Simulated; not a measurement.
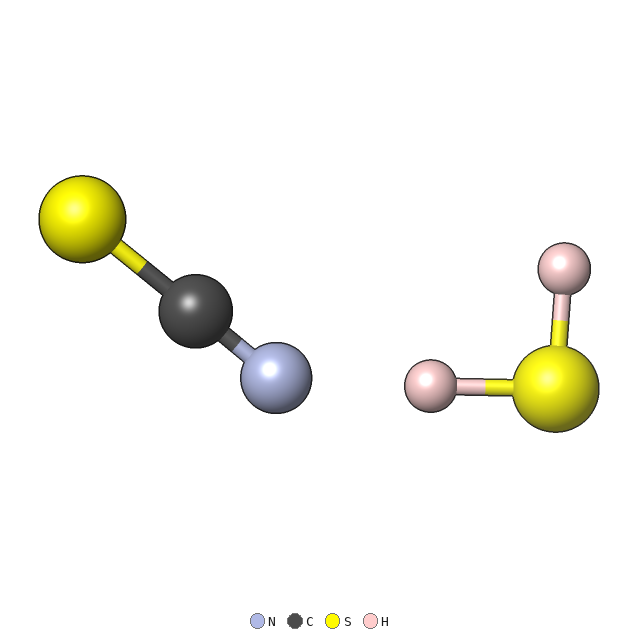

The species has charge −1 and is a spin singlet. The computed structure is the end point of a PBE0-D4/def2-TZVPD optimisation. No frequency run is at hand to confirm it as a minimum. Level of theory: RHF-CCSD(T), frozen core/def2-TZVPPD.

Question: Give the T1 diagnostic at this level.

Answer: 0.015.

Cost: the CCSD(T)/def2-TZVPPD run behind this (6 atoms in its input) needed 87 s of wall time on 2 threads of Arm Neoverse V2. The host was shared, and the program was a development build.
